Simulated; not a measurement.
## TaSi2: single-point calculation

System: TaSi2 (I4₁/amd, 6 atoms in the cell).
Method: DFT, PBE, plane waves, PAW, no spin polarisation.

The structure was made by swapping elements on the sites of another compound; it need not be a known phase. Figures and captions count atoms from 1; the log counts them from 0 in places.

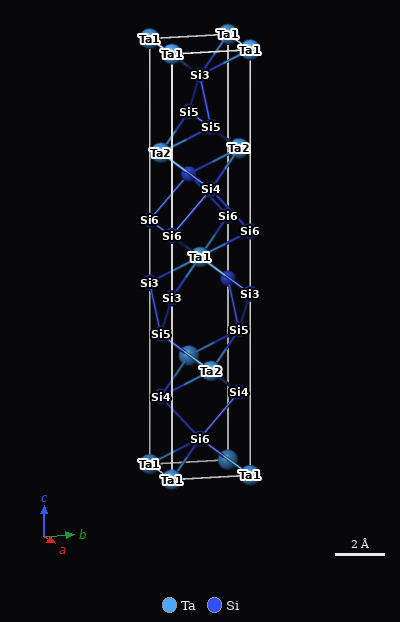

Figure 1. The input geometry (ball-and-stick view of the cell 2 times as large as that of the calculation, set on its symmetry axes, seen slightly off an axis; atoms are numbered from 1 in the order of the input).

Input
```yaml
crystal:
  lattice:
    - [-1.6616238178, 1.6616238178, 8.872398577]
    - [1.6616238178, -1.6616238178, 8.872398577]
    - [1.6616238178, 1.6616238178, -8.872398577]
  atoms:
    - { symbol: Ta, position: [0.0, 0.0, 0.0] }
    - { symbol: Ta, position: [0.75, 0.25, 0.5] }
    - { symbol: Si, position: [0.4267351882, 0.4267351882, 0.0] }
    - { symbol: Si, position: [0.1767351882, 0.6767351882, 0.5] }
    - { symbol: Si, position: [0.3232648118, 0.8232648118, 0.5] }
    - { symbol: Si, position: [0.5732648118, 0.5732648118, 0.0] }
basis:
  ecutwfc: "250 eV"
  ecutrho_ratio: 9
  xc_grid: 2
kpoints:
  mp_grid: { grid: [16, 16, 16] }
hamiltonian:
  xc: pbe
scf:
  occupations: { method: gaussian, width: 0.1 }
output:
  forces: true
  eigenvalues: true
  stress: true
```

Run on 1 thread of Arm Neoverse V2, 128 GiB of memory available, shared host.

Command:
```bash
dft run input.yaml --threads 1 --pin off --max-ram 2560MiB --backend cpu --events-out ev --progress --plain --runs-dir out
```

Log
```
Warning: basis.ecutwfc = 250 eV is below the records' recommended 420 eV, and the density's cutoff is lower with it unless basis.ecutrho_ratio is high enough to keep the records' density cutoff: compare with a run at a higher cutoff
basis.fft_grid_basis auto: the FFT boxes are laid along the combinations [[1, 0, 1], [0, 1, 1], [0, 0, 1]] of the cell's own vectors, 3.323, 3.323 and 9.178 Å long. The dense box has 27×27×72 points. Along the cell's own vectors, as sized, it would have 72×72×72, 7.11 times as many. Of the 16 symmetry operations that the crystal satisfies within crystal.symmetry.tolerance (time reversal apart; of a slab, those that keep its plane) the dense box along the cell's own vectors carries 16, and the one as laid loses 14 of those. basis.fft_grid_basis: typed keeps the cell's own vectors: state it where this run's energies or levels are differenced outside the engine with another run's, or held beside a run that keeps those vectors.
Engine: dft, aarch64-unknown-linux-gnu
Pseudopotentials: kind: paw
Pseudopotential: Ta, paw, valence charge 13, recommended cutoff 420 eV (normal), Ta.paw
Pseudopotential: Si, paw, valence charge 4, recommended cutoff 420 eV (normal), Si.paw
Functional definition: PBE
  parameter kappa = 0.804
  parameter beta = 0.06672455060314922
  exchange = pbe_x(kappa = kappa, mu = beta*pi^2/3)
  correlation = pbe_c(beta = beta)
Crystal: 6 atoms, lattice volume = 97.987 Å³
Basis set: ecut = 250 eV, 883 PW (Γ), FFT grids on a1+a3, a2+a3, a3, exchange–correlation on 54×54×144 points (8 copies of the dense FFT grid, shifted against one another)
Bands: 27, of which v1, the nominal top of the filled ones, is band 21 counted from 1 (20 counted from 0)
Symmetry: 16 space group operations
Space group: I41/amd (ITA 141), of the structure as read, at distance tolerance 4.6e-5 Å
k-points: 349 of 4096
Non-local potential: Ta, projectors of the file, l = 0: 3, l = 1: 2, l = 2: 2, l = 3: 1
Non-local potential: Si, projectors of the file, l = 0: 2, l = 1: 2, l = 2: 2
PAW form: soft (Blöchl's): semilocal exchange-correlation on the pseudo side does not see the compensation charge
PAW one-centre angular grid: Ta, 590 points (default); XC on 64 Gauss nodes
PAW one-centre angular grid: Si, 110 points (default); XC on 64 Gauss nodes
Initial density: superposition of atomic densities (neutral atoms: chi_scale 0, normalization atom), corrected by the library's trained network
Initial wavefunctions: pseudopotential atomic-orbital guess
Functional: x = pbe(κ = 0.804, μ = 0.2195149727645171), c = pbe(β = 0.06672455060314922)
SCF iter   1: F=—  HF=-22406.105860 eV  |F-HF|=—  |Δ(HF+E_count)|=         —  Δρ=9.43e-3  dr2=1.32e-1  ethr=1.77e-3  ⟨swp⟩=6.1  Hψ=45823  notcnv=0
preconditioner: auto → Kerker (q_TF=auto, 2.369 Å⁻¹)  [metal: Δε(μ)=0.002 eV  Ē_g=6.186 eV  σ=0.100 eV  W_gap=0.01  n_scr=22 (ndim 8)  ℏωp=19.1 eV  f_vac=0.000  D(μ)=5.89/eV (n_scr^D=60)]
SCF iter   2: F=—  HF=-22406.085817 eV  |F-HF|=—  |Δ(HF+E_count)|=   2.00e-2  Δρ=4.74e-3  dr2=3.11e-2  ethr=3.14e-4  ⟨swp⟩=1.0  Hψ=12215  notcnv=0  defer=2
SCF iter   3: F=—  HF=-22406.080687 eV  |F-HF|=—  |Δ(HF+E_count)|=   5.13e-3  Δρ=6.04e-4  dr2=3.31e-4  ethr=7.40e-5  ⟨swp⟩=2.4  Hψ=13266  notcnv=0  defer=2
SCF iter   4: F=—  HF=-22406.080681 eV  |F-HF|=—  |Δ(HF+E_count)|=   5.64e-6  Δρ=9.84e-5  dr2=1.25e-5  ethr=7.88e-7  ⟨swp⟩=2.3  Hψ=14382  notcnv=0  defer=2
SCF iter   5: F=—  HF=-22406.080703 eV  |F-HF|=—  |Δ(HF+E_count)|=   2.16e-5  Δρ=2.52e-5  dr2=7.73e-7  ethr=2.99e-8  ⟨swp⟩=2.5  Hψ=14629  notcnv=0  defer=5
SCF iter   6: F=-22406.080703 eV  HF=-22406.080703 eV  |F-HF|=2.73e-10  |Δ(HF+E_count)|=   1.63e-8  Δρ=4.79e-6  dr2=2.86e-8  ethr=2.38e-10  ⟨swp⟩=7.7  Hψ=39905  notcnv=0
SCF 1 converged in 6 iterations: F = -22406.080703 eV  dr2 = 2.86e-8
  greatest PAW one-centre occupation: 0.998 electrons in one spin orbital (limit 2), on the Ta atom at site 1 (counted from 0), in its partial waves of l = 0
SCF converged after 6 iterations
Free energy (F): -22406.080703 eV
Harris-Foulkes:  -22406.080703 eV  (|F-HF|=2.73e-10)
Internal energy: -22406.049432 eV  (E = F + TS)
E sigma→0 (E₀):  -22406.065067 eV
Entropy (-TS):   -0.031271 eV (-5.212 meV/atom)
Fermi energy:    13.078795 eV
--- Per-component energies (eV) ---
  E_band       = -254.297461
  E_kinetic    = 897.712583
  E_local      = -1811.344190  (includes V_loc(G=0)·N_el)
  E_nonlocal   = 132.369541
  E_hartree    = 680.785769
  E_xc         = -660.618099
  E_vxc        = -599.105951  (∫ρ·V_xc dr)
  E_paw        = -18843.666686  (= ΣΔE_a)
  E_vpaw       = -235.497480  (= ΣTr[D̂ρ^β])
  E_aug_tail   = 0.000055  (compensation charges beyond the density's cutoff)
  E_ewald      = -2801.288405
  E_smearing   = -0.031271  (= −TS)
  E_closure    = -0.000000  (closes the sum)
  Σ components = -22406.080703   (vs F -22406.080703, Δ=0.00e0)
--- Forces (eV/Å), atoms counted from 1 ---
  atom   1  Ta    -0.00000000     0.00000000     0.00000000
  atom   2  Ta     0.00000000     0.00000000     0.00000000
  atom   3  Si     0.00000000     0.00000000    -0.02690662
  atom   4  Si    -0.00000000    -0.00000000    -0.02690662
  atom   5  Si     0.00000000    -0.00000000     0.02690662
  atom   6  Si     0.00000000    -0.00000000     0.02690662
  max |Σ_I F_I| component: 2.08e-17 eV/Å
--- Stress (GPa, compression-positive) ---
        0.475134       0.000000       0.000000
        0.000000       0.475134       0.000000
        0.000000       0.000000       0.541388
  P = ⅓ Tr σ = 0.4972 GPa (4.972 kbar)
--- Band table (eV; the first three rows and the last of 349) ---
  k-point 0: bands = ["-54.9687", "-54.9686", "-21.5928", "-21.5887", "-21.3428", "-21.3428", "-21.3388", "-21.3388", "0.5967", "2.5514", "2.5667", "7.0451", "8.4254", "10.5386", "10.5738", "12.0162", "12.0162", "12.2589", "12.2589", "12.4366", "14.5231", "14.5231", "14.6924", "14.7870", "14.7929", "14.7929", "14.8515"]
  k-point 1: bands = ["-54.9682", "-54.9681", "-21.5911", "-21.5870", "-21.3498", "-21.3492", "-21.3482", "-21.3465", "0.7118", "2.6182", "2.6972", "7.1567", "8.3681", "10.4307", "10.5097", "11.5282", "11.8498", "12.1990", "12.2802", "12.5630", "13.6036", "13.6654", "14.6098", "14.6959", "14.7578", "15.3050", "15.8086"]
  k-point 2: bands = ["-54.9666", "-54.9665", "-21.5852", "-21.5789", "-21.3698", "-21.3684", "-21.3683", "-21.3652", "1.0476", "2.8194", "3.0718", "7.4732", "8.2470", "10.1893", "10.3432", "10.5679", "10.9673", "12.3276", "12.3578", "12.4949", "12.5759", "12.9366", "14.5025", "14.6577", "14.8479", "15.3900", "16.6133"]
  k-point 348: bands = ["-54.9687", "-54.9687", "-21.5928", "-21.5928", "-21.3451", "-21.3451", "-21.3420", "-21.3420", "1.1027", "1.1027", "4.7942", "4.7942", "10.5374", "10.5374", "10.8554", "10.8554", "11.7417", "11.7417", "13.1707", "13.1707", "13.2162", "13.2162", "14.8130", "14.8130", "15.1695", "15.1695", "15.6601"]
```

Key numbers

| quantity | value |
| --- | --- |
| outcome | converged |
| space group (tolerance 0.01 Å) | I4₁/amd (141) |
| electrons treated | 42 |
| free energy | −22406.0807 eV |
| Fermi energy | 13.079 eV |
| gap on the k-point mesh | none (metallic) |
| pressure | 0.50 GPa |
| largest force (length of the vector) | 0.027 eV/Å |
| wall time | 24 s |
| peak memory | 0.61 GiB |

Remarks

Settings chosen away from the usual ones: basis.ecutwfc set to 250 eV (from 420); basis.ecutrho_ratio set to 9; basis.xc_grid set to 2. These settings are looser than, or depart from, a standard set-up, so the numbers are not reference values for this system. The program warns: the cutoff is below the recommended one. Spin–orbit coupling is left out, which matters for Ta.
